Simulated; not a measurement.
# YTl2: candidate structures

2 trial structures of YTl2 are relaxed, then compared.

Method: DFT PBE, scalar-relativistic, plane waves, PAW.

2 further runs of the same task are left out: 2 that didn't finish.

## Step 1: Starting point

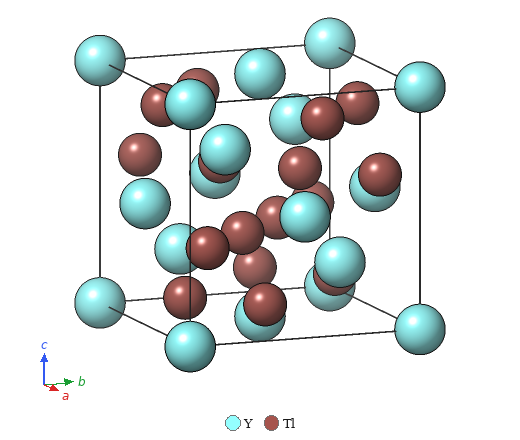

Start, viewed slightly off an axis; yttrium teal, thallium brown. Atoms on the faces are drawn again on the opposite ones. The cell drawn here is the conventional one.

Coordinates:

```
CELL_PARAMETERS angstrom
0.00000 4.40772 4.40772
4.40772 0.00000 4.40772
4.40772 4.40772 0.00000
ATOMIC_POSITIONS crystal
Y 0.00000 0.00000 0.00000
Y 0.25000 0.25000 0.25000
Tl 0.62500 0.62500 0.62500
Tl 0.12500 0.62500 0.62500
Tl 0.62500 0.62500 0.12500
Tl 0.62500 0.12500 0.62500
```

This is candidate A: cubic Laves (C15) type (Fd-3m, No. 227).

## Step 2: Quick check of gap, pressure and forces (candidate A)

input.yaml

```yaml
crystal:
  lattice:
    - [0.0, 4.4077227325, 4.4077227325]
    - [4.4077227325, 0.0, 4.4077227325]
    - [4.4077227325, 4.4077227325, 0.0]
  atoms:
    - { symbol: "Y", position: [0.0, 0.0, 0.0] }
    - { symbol: "Y", position: [0.25, 0.25, 0.25] }
    - { symbol: Tl, position: [0.625, 0.625, 0.625] }
    - { symbol: Tl, position: [0.125, 0.625, 0.625] }
    - { symbol: Tl, position: [0.625, 0.625, 0.125] }
    - { symbol: Tl, position: [0.625, 0.125, 0.625] }
basis:
  ecutwfc: 420
kpoints:
  mp_grid: { grid: [4, 4, 4] }
hamiltonian:
  xc: pbe
scf:
  occupations: { method: gaussian, width: 0.1 }
  lower_state_search: "off"
output:
  forces: true
  stress: true
  eigenvalues: true
```

Launch:

```
dft run input.yaml --threads 1 --pin off --max-ram 2560MiB --backend cpu --events-out ev --progress --plain --runs-dir out
```

What it wrote, shortened:

```text
Warning: RAYON_NUM_THREADS=1 ignored (pool sized by the plan → 1); use --threads N
[...]
Pseudopotentials: kind: paw
Pseudopotential: Y, paw, valence charge 11, recommended cutoff 420 eV (normal), Y.paw
Pseudopotential: Tl, paw, valence charge 13, recommended cutoff 420 eV (normal), Tl.paw
Functional definition: PBE
[...]
Crystal: 6 atoms, lattice volume = 171.267 Å³
Basis set: ecut = 420 eV, 3383 PW (Γ), exchange–correlation on 90×90×90 points (8 copies of the dense FFT grid, shifted against one another)
Bands: 45, of which v1, the nominal top of the filled ones, is band 37 counted from 1 (36 counted from 0)
Symmetry: 48 space group operations
Space group: Fd-3m (ITA 227), of the structure as read, at distance tolerance 5.6e-5 Å
[...]
SCF converged after 6 iterations
Free energy (F): -53474.513276 eV
[...]
E sigma→0 (E₀):  -53474.502517 eV
Entropy (-TS):   -0.021519 eV (-3.586 meV/atom)
Fermi energy:    10.949971 eV
[...]
--- Forces (eV/Å), atoms counted from 1 ---
  atom   1  Y     -0.00000000    -0.00000000     0.00000000
  atom   2  Y     -0.00000000    -0.00000000     0.00000000
  atom   3  Tl     0.00000000    -0.00000000    -0.00000000
  atom   4  Tl     0.00000000    -0.00000000     0.00000000
  atom   5  Tl     0.00000000    -0.00000000    -0.00000000
  atom   6  Tl     0.00000000     0.00000000     0.00000000
[...]
--- Stress (GPa, compression-positive) ---
       -0.300330      -0.000000       0.000000
       -0.000000      -0.300330       0.000000
        0.000000      -0.000000      -0.300330
  P = ⅓ Tr σ = -0.3003 GPa (-3.003 kbar)
--- Band table (eV; the first three rows and the last of 8) ---
[...]
```

Wall time 4 s (1 thread of Arm Neoverse V1, shared host); peak memory 0.41 GiB.

From the probe: pressure -0.3 GPa, largest force 0.00 eV/Å, gap on this mesh none (metal). By this gap the next run takes a mesh of 8×8×8.

## Step 3: The relaxation (candidate A)

input.yaml: that of step 2 with these lines changed.

```diff
@@ -15,3 +15,3 @@
 kpoints:
-  mp_grid: { grid: [4, 4, 4] }
+  mp_grid: { grid: [8, 8, 8] }
 hamiltonian:
@@ -20,3 +20,2 @@
   occupations: { method: gaussian, width: 0.1 }
-  lower_state_search: "off"
 output:
@@ -25 +24,6 @@
   eigenvalues: true
+relax:
+  adjacent_minimum: "off"
+  f_tol: 0.01
+  max_steps: 80
+  cell: { stress_tol: 0.05 }
```

Launch:

```
dft run input.yaml --threads 1 --pin off --max-ram 2560MiB --backend cpu --events-out ev --progress --plain --runs-dir out
```

What it wrote:

```text
Warning: RAYON_NUM_THREADS=1 ignored (pool sized by the plan → 1); use --threads N
Engine: dft, aarch64-unknown-linux-gnu
[... 4 set-up lines as earlier in the session ...]
  parameter kappa = 0.804
  parameter beta = 0.06672455060314922
  exchange = pbe_x(kappa = kappa, mu = beta*pi^2/3)
  correlation = pbe_c(beta = beta)
Crystal: 6 atoms, lattice volume = 171.267 Å³
Basis set: ecut = 420 eV, 3383 PW (Γ), exchange–correlation on 90×90×90 points (8 copies of the dense FFT grid, shifted against one another)
Bands: 45, of which v1, the nominal top of the filled ones, is band 37 counted from 1 (36 counted from 0)
[... 2 set-up lines as earlier in the session ...]
k-points: 29 of 512
Non-local potential: Y, projectors of the file, l = 0: 3, l = 1: 2, l = 2: 2, l = 3: 1
Non-local potential: Tl, projectors of the file, l = 0: 2, l = 1: 2, l = 2: 2, l = 3: 1
PAW form: soft (Blöchl's): semilocal exchange-correlation on the pseudo side does not see the compensation charge
PAW one-centre angular grid: Y, 590 points (default); XC on 64 Gauss nodes
PAW one-centre angular grid: Tl, 590 points (default); XC on 64 Gauss nodes
Initial density: superposition of atomic densities (neutral atoms: chi_scale 0, normalization atom), corrected by the library's trained network
Initial wavefunctions: pseudopotential atomic-orbital guess
Functional: x = pbe(κ = 0.804, μ = 0.2195149727645171), c = pbe(β = 0.06672455060314922)
SCF iter   1: F=—  HF=-53474.294225 eV  |F-HF|=—  |Δ(HF+E_count)|=         —  Δρ=1.67e-3  dr2=1.33e-2  ethr=1.77e-3  ⟨swp⟩=6.3  Hψ=4772  notcnv=0
preconditioner: auto → Kerker (q_TF=auto, 2.372 Å⁻¹)  [metal: Δε(μ)=0.047 eV  Ē_g=13.077 eV  σ=0.100 eV  W_gap=0.25  n_scr=50 (ndim 8)  ℏωp=23.7 eV  f_vac=0.000  D(μ)=4.43/eV (n_scr^D=26)]
SCF iter   2: F=—  HF=-53474.294911 eV  |F-HF|=—  |Δ(HF+E_count)|=   6.86e-4  Δρ=9.34e-4  dr2=3.83e-3  ethr=1.80e-5  ⟨swp⟩=2.5  Hψ=2342  notcnv=0
SCF iter   3: F=—  HF=-53474.294382 eV  |F-HF|=—  |Δ(HF+E_count)|=   5.29e-4  Δρ=2.15e-4  dr2=1.65e-4  ethr=5.18e-6  ⟨swp⟩=2.0  Hψ=1426  notcnv=0
SCF iter   4: F=—  HF=-53474.294356 eV  |F-HF|=—  |Δ(HF+E_count)|=   2.62e-5  Δρ=5.72e-5  dr2=6.64e-6  ethr=2.23e-7  ⟨swp⟩=2.5  Hψ=1951  notcnv=0
SCF iter   5: F=—  HF=-53474.294463 eV  |F-HF|=—  |Δ(HF+E_count)|=   1.07e-4  Δρ=1.75e-5  dr2=5.50e-7  ethr=8.97e-9  ⟨swp⟩=2.0  Hψ=2097  notcnv=0
SCF iter   6: F=-53474.294463 eV  HF=-53474.294463 eV  |F-HF|=1.13e-9  |Δ(HF+E_count)|=   6.45e-8  Δρ=3.42e-6  dr2=2.09e-8  ethr=1.35e-10  ⟨swp⟩=8.4  Hψ=4710  notcnv=0
SCF 1 converged in 6 iterations: F = -53474.294463 eV  dr2 = 2.09e-8
relax step   1: F+E_penalty+E_count = -53474.29446294 eV  Δ(F+E_penalty+E_count) = +0.000e0 eV  max|allowed force component| = 1.234e-17 eV/Å  Δτ_max = 0.0000 Å  P = -0.380 GPa  Ω = 171.267 Å³  (6 SCF iters, dr2 threshold 1.00e-7 eV, accepted)
Crystal: 6 atoms, lattice volume = 169.619 Å³
Basis set: ecut = 420 eV, 3287 PW (Γ), exchange–correlation on 90×90×90 points (8 copies of the dense FFT grid, shifted against one another)
Initial density: handed on by an earlier stage of this run
Initial wavefunctions: those handed on with the density
iter 1 solved again at ethr=3.34e-6 eV; its pass at ethr=3.10e-3 eV (dr2=2.47e-3 eV) is discarded
SCF iter   1: F=—  HF=-53474.297094 eV  |F-HF|=—  |Δ(HF+E_count)|=         —  Δρ=6.07e-4  dr2=2.68e-3  ethr=3.34e-6  ⟨swp⟩=3.0  Hψ=5644  notcnv=0
preconditioner: auto → Kerker (q_TF=auto, 2.376 Å⁻¹)  [metal: Δε(μ)=0.026 eV  Ē_g=13.108 eV  σ=0.100 eV  W_gap=0.15  n_scr=50 (ndim 8)  ℏωp=23.9 eV  f_vac=0.000  D(μ)=4.36/eV (n_scr^D=26)]
SCF iter   2: F=—  HF=-53474.296651 eV  |F-HF|=—  |Δ(HF+E_count)|=   4.42e-4  Δρ=3.15e-4  dr2=6.60e-4  ethr=3.34e-6  ⟨swp⟩=2.0  Hψ=1409  notcnv=0
SCF iter   3: F=—  HF=-53474.296500 eV  |F-HF|=—  |Δ(HF+E_count)|=   1.51e-4  Δρ=6.49e-5  dr2=1.79e-5  ethr=8.92e-7  ⟨swp⟩=2.0  Hψ=1450  notcnv=0
SCF iter   4: F=—  HF=-53474.296599 eV  |F-HF|=—  |Δ(HF+E_count)|=   9.87e-5  Δρ=1.99e-5  dr2=8.97e-7  ethr=2.42e-8  ⟨swp⟩=2.1  Hψ=1588  notcnv=0
SCF iter   5: F=-53474.296599 eV  HF=-53474.296599 eV  |F-HF|=3.22e-9  |Δ(HF+E_count)|=   6.53e-8  Δρ=4.11e-6  dr2=3.53e-8  ethr=4.88e-10  ⟨swp⟩=5.2  Hψ=4534  notcnv=0
SCF 2 converged in 5 iterations: F = -53474.296599 eV  dr2 = 3.53e-8
relax step   2: F+E_penalty+E_count = -53474.29659896 eV  Δ(F+E_penalty+E_count) = -2.136e-3 eV  max|allowed force component| = 6.361e-18 eV/Å  Δτ_max = 0.0000 Å  P = +0.040 GPa  Ω = 169.619 Å³  energy of the carried Pulay correction = +3.652e-4 eV  (5 SCF iters, dr2 threshold 3.61e-7 eV, accepted)
Initial wavefunctions: pseudopotential atomic-orbital guess (no wavefunctions were taken with the density)
iter 1 solved again at ethr=1.82e-8 eV; its pass at ethr=3.10e-3 eV (dr2=1.35e-5 eV) is discarded
SCF iter   1: F=—  HF=-53474.296129 eV  |F-HF|=—  |Δ(HF+E_count)|=         —  Δρ=1.50e-5  dr2=1.02e-7  ethr=1.82e-8  ⟨swp⟩=3.8  Hψ=8504  notcnv=0
preconditioner: auto → Kerker (q_TF=auto, 2.376 Å⁻¹)  [metal: Δε(μ)=0.031 eV  Ē_g=13.127 eV  σ=0.100 eV  W_gap=0.17  n_scr=50 (ndim 8)  ℏωp=23.9 eV  f_vac=0.000  D(μ)=4.36/eV (n_scr^D=26)]
SCF iter   2: F=—  HF=-53474.296231 eV  |F-HF|=—  |Δ(HF+E_count)|=   1.02e-4  Δρ=7.95e-6  dr2=3.23e-8  ethr=1.38e-10  ⟨swp⟩=2.2  Hψ=2224  notcnv=0
SCF iter   3: F=—  HF=-53474.296231 eV  |F-HF|=—  |Δ(HF+E_count)|=   3.27e-8  Δρ=1.27e-6  dr2=3.25e-9  ethr=4.37e-11  ⟨swp⟩=2.0  Hψ=2142  notcnv=0
SCF iter   4: F=—  HF=-53474.296231 eV  |F-HF|=—  |Δ(HF+E_count)|=  4.95e-10  Δρ=3.20e-7  dr2=1.59e-10  ethr=4.39e-12  ⟨swp⟩=2.5  Hψ=1929  notcnv=0
SCF iter   5: F=-53474.296231 eV  HF=-53474.296231 eV  |F-HF|=7.28e-12  |Δ(HF+E_count)|=  6.55e-11  Δρ=7.43e-8  dr2=7.55e-12  ethr=1.00e-12  ⟨swp⟩=4.9  Hψ=4289  notcnv=0
SCF 3 converged in 5 iterations: F = -53474.296231 eV  dr2 = 7.55e-12
relax step   3: F+E_penalty+E_count = -53474.29623142 eV  Δ(F+E_penalty+E_count) = +3.675e-4 eV  max|allowed force component| = 1.773e-17 eV/Å  Δτ_max = 0.0000 Å  P = +0.040 GPa  Ω = 169.619 Å³  stress off target by 3.99e-2 GPa  SCF on the basis re-selected at this cell (its energy is not comparable with the rows above)  (5 SCF iters)
basis re-selected at this cell: Δ(F+E_penalty+E_count) = +3.675e-4 eV, ΔP = -0.000 GPa vs the last step (what re-selecting the basis moved, of the pressure what is left beyond the Pulay correction that the steps carried, after the strain that the cell walked since its last selection, with what the two solves' SCF thresholds leave and, on support functions, any second-order correction that the steps lacked; it is no measure of the basis error at this ecutwfc). This SCF's stress stands 3.99e-2 GPa from its target on what of the cell is left free (relax.cell.stress_tol is 5.00e-2 GPa) and its largest allowed force component is 1.77e-17 eV/Å (relax.f_tol is 1.00e-2 eV/Å): within both
SCF converged after 5 iterations
Free energy (F): -53474.296231 eV
Harris-Foulkes:  -53474.296231 eV  (|F-HF|=7.28e-12)
Internal energy: -53474.274436 eV  (E = F + TS)
E sigma→0 (E₀):  -53474.285334 eV
Entropy (-TS):   -0.021795 eV (-3.633 meV/atom)
Fermi energy:    11.107599 eV
--- Per-component energies (eV) ---
  E_band       = -164.228182
  E_kinetic    = 1948.483758
  E_local      = -4831.667362  (includes V_loc(G=0)·N_el)
  E_nonlocal   = 1366.464644
  E_hartree    = 1763.316675
  E_xc         = -1267.093179
  E_vxc        = -964.764878  (∫ρ·V_xc dr)
  E_paw        = -46314.912750  (= ΣΔE_a)
  E_vpaw       = -1209.377719  (= ΣTr[D̂ρ^β])
  E_aug_tail   = 0.000141  (compensation charges beyond the density's cutoff)
  E_ewald      = -6138.866362
  E_smearing   = -0.021795  (= −TS)
  E_closure    = 0.000000  (closes the sum)
  Σ components = -53474.296231   (vs F -53474.296231, Δ=0.00e0)
--- Forces (eV/Å), atoms counted from 1 ---
  atom   1  Y     -0.00000000    -0.00000000     0.00000000
  atom   2  Y      0.00000000    -0.00000000    -0.00000000
  atom   3  Tl     0.00000000    -0.00000000    -0.00000000
  atom   4  Tl     0.00000000    -0.00000000    -0.00000000
  atom   5  Tl     0.00000000    -0.00000000    -0.00000000
  atom   6  Tl     0.00000000    -0.00000000     0.00000000
  max |Σ_I F_I| component: 6.94e-18 eV/Å
--- Stress (GPa, compression-positive) ---
        0.039947      -0.000000      -0.000000
       -0.000000       0.039947      -0.000000
       -0.000000      -0.000000       0.039947
  P = ⅓ Tr σ = 0.0399 GPa (0.399 kbar)
--- Band table (eV; the first three rows and the last of 29) ---
  k-point 0: bands = ["-32.5232", "-32.5040", "-12.5077", "-12.5077", "-12.5077", "-12.4229", "-12.4229", "-12.4229", "-1.6009", "-1.1039", "-1.1039", "-1.1039", "-0.9740", "-0.9740", "-0.5972", "-0.5972", "-0.5972", "-0.2143", "-0.2143", "-0.2143", "-0.1795", "-0.1795", "-0.1513", "-0.1513", "-0.1513", "0.2598", "0.2598", "0.2598", "1.3490", "6.9976", "6.9976", "6.9976", "7.7700", "8.8735", "8.8735", "8.8735", "9.3864", "9.3864", "11.5021", "12.2513", "12.2513", "12.2513", "13.8268", "13.8268", "15.1110"]
  k-point 1: bands = ["-32.5226", "-32.5045", "-12.5090", "-12.5090", "-12.5071", "-12.4239", "-12.4216", "-12.4216", "-1.5631", "-1.0924", "-1.0786", "-1.0786", "-0.9544", "-0.9544", "-0.5980", "-0.5853", "-0.5853", "-0.2275", "-0.2275", "-0.2149", "-0.1926", "-0.1861", "-0.1861", "-0.1533", "-0.1533", "0.2104", "0.2104", "0.2598", "1.4305", "6.0689", "6.8630", "6.8630", "8.2911", "9.0257", "9.0257", "9.2105", "9.5584", "9.5584", "11.8510", "12.2155", "12.2155", "12.2296", "13.7552", "13.7552", "14.2792"]
  k-point 2: bands = ["-32.5212", "-32.5060", "-12.5119", "-12.5119", "-12.5060", "-12.4258", "-12.4187", "-12.4187", "-1.4682", "-1.0521", "-1.0338", "-1.0338", "-0.8733", "-0.8733", "-0.5998", "-0.5492", "-0.5492", "-0.3083", "-0.2777", "-0.2777", "-0.2162", "-0.1931", "-0.1931", "-0.1594", "-0.1594", "0.0774", "0.0774", "0.2598", "1.6702", "4.9398", "6.6169", "6.6169", "8.2026", "9.2662", "9.2662", "10.0622", "10.0622", "10.4012", "11.7759", "12.1410", "12.1410", "12.8363", "13.5371", "13.5371", "13.8978"]
  k-point 28: bands = ["-32.5136", "-32.5136", "-12.5252", "-12.5252", "-12.4658", "-12.4658", "-12.4062", "-12.4062", "-0.9895", "-0.9895", "-0.9207", "-0.9207", "-0.6290", "-0.6290", "-0.6072", "-0.6072", "-0.4495", "-0.4495", "-0.4103", "-0.4103", "-0.3204", "-0.3204", "-0.2139", "-0.2139", "-0.1632", "-0.1632", "-0.0619", "-0.0619", "3.0123", "3.0123", "5.5986", "5.5986", "9.4250", "9.4250", "10.1529", "10.1529", "11.5543", "11.5543", "12.1577", "12.1577", "12.3546", "12.3546", "12.9302", "12.9302", "14.2522"]
--- Relaxed structure (2 steps of the walk, 2 accepted, 1 SCFs on fresh bases) ---
  F+E_penalty+E_count = -53474.29623142 eV   max|allowed force component| = 1.773e-17 eV/Å   (the final SCF, on the basis selected at the relaxed cell)
  cell:  # Å, volume = 169.6187 Å³
    - [-6.369215041119491e-36, 4.393540162329259, 4.393540162329259]
    - [4.393540162329259, -1.9107645123358462e-35, 4.393540162329259]
    - [4.393540162329259, 4.393540162329259, -2.547686016447795e-35]
  atoms:
    - { symbol: Y, position: [4.339101043680601e-35, -2.564014253083991e-35, -3.535001899222308e-35] }
    - { symbol: Y, position: [0.25, 0.25, 0.25] }
    - { symbol: Tl, position: [0.6249999999999999, 0.6249999999999999, 0.6249999999999999] }
    - { symbol: Tl, position: [0.125, 0.6249999999999999, 0.6249999999999998] }
    - { symbol: Tl, position: [0.6249999999999999, 0.6249999999999999, 0.125] }
    - { symbol: Tl, position: [0.6249999999999999, 0.125, 0.6249999999999998] }
```

It took 37 s on 1 thread of Arm Neoverse V1, shared host; peak memory 0.51 GiB.

Relaxation path:

| step | energy from step 1 (eV/cell) | largest force component (eV/Å) | pressure (GPa) | volume (Å³) |
| --- | --- | --- | --- | --- |
| 1 | 0.0000 | 0.0000 | -0.38 | 171.27 |
| 2 | -0.0021 | 0.0000 | 0.04 | 169.62 |
| 3 | -0.0018 | 0.0000 | 0.04 | 169.62 |

Step 1 is the start. Step 3 repeats the geometry before it on a plane-wave basis chosen anew for that cell, so its energy need not be comparable with the rows above.

Lengths and angles in the start's conventional setting:

|  | before | after | change |
| --- | --- | --- | --- |
| a (Å) | 8.815 | 8.787 | -0.3 % |
| b (Å) | 8.815 | 8.787 | -0.3 % |
| c (Å) | 8.815 | 8.787 | -0.3 % |
| volume (Å³/atom) | 28.54 | 28.27 | -1.0 % |
| shortest distance (Å) | 3.117 | 3.107 | -0.3 % |
| space group (0.01 Å) | Fd-3m | Fd-3m | same |

The run keeps the 48 symmetry operations of the start, so it could not have lowered the symmetry.

## Step 4: Candidate B: fluorite type (Fm-3m, No. 225)

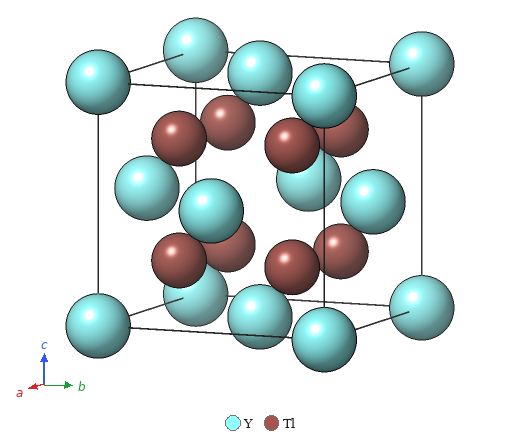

The start of candidate B, seen slightly off an axis (yttrium teal, thallium brown); 1×1×1 cells, with atoms on the faces drawn twice.

```xyz
3
Lattice="0.0000 3.4636 3.4636 3.4636 0.0000 3.4636 3.4636 3.4636 0.0000" Properties=species:S:1:pos:R:3 pbc="T T T"
Y     0.0000    0.0000    0.0000
Tl    1.7318    1.7318    1.7318
Tl    5.1954    5.1954    5.1954
```

## Step 5: Quick check of gap, pressure and forces (candidate B)

input.yaml

```yaml
crystal:
  lattice:
    - [0.0, 3.4636188136, 3.4636188136]
    - [3.4636188136, 0.0, 3.4636188136]
    - [3.4636188136, 3.4636188136, 0.0]
  atoms:
    - { symbol: "Y", position: [0.0, 0.0, 0.0] }
    - { symbol: Tl, position: [0.25, 0.25, 0.25] }
    - { symbol: Tl, position: [0.75, 0.75, 0.75] }
basis:
  ecutwfc: 420
kpoints:
  mp_grid: { grid: [4, 4, 4] }
hamiltonian:
  xc: pbe
scf:
  occupations: { method: gaussian, width: 0.1 }
  lower_state_search: "off"
output:
  forces: true
  stress: true
  eigenvalues: true
```

Launch:

```
dft run input.yaml --threads 1 --pin off --max-ram 2560MiB --backend cpu --events-out ev --progress --plain --runs-dir out
```

What it wrote, shortened:

```text
[...]
SCF converged after 7 iterations
Free energy (F): -26736.684940 eV
[...]
E sigma→0 (E₀):  -26736.672749 eV
Entropy (-TS):   -0.024381 eV (-8.127 meV/atom)
Fermi energy:    10.972770 eV
[...]
--- Forces (eV/Å), atoms counted from 1 ---
  atom   1  Y     -0.00000000     0.00000000     0.00000000
  atom   2  Tl    -0.00000000     0.00000000     0.00000000
  atom   3  Tl    -0.00000000     0.00000000    -0.00000000
[...]
--- Stress (GPa, compression-positive) ---
        8.231376      -0.000000       0.000000
        0.000000       8.231376      -0.000000
        0.000000       0.000000       8.231376
  P = ⅓ Tr σ = 8.2314 GPa (82.314 kbar)
--- Band table (eV; the first three rows and the last of 8) ---
[... band rows left out ...]
[...]
```

Wall time 1.4 s (1 thread of Arm Neoverse V1, shared host); peak memory 0.32 GiB.

Read-out: pressure 8.2 GPa, largest force 0.00 eV/Å, gap on this mesh none (metal). Stress or forces are large, so a loose relaxation on a coarse mesh comes first.

(Continued in part 2 of 3.)
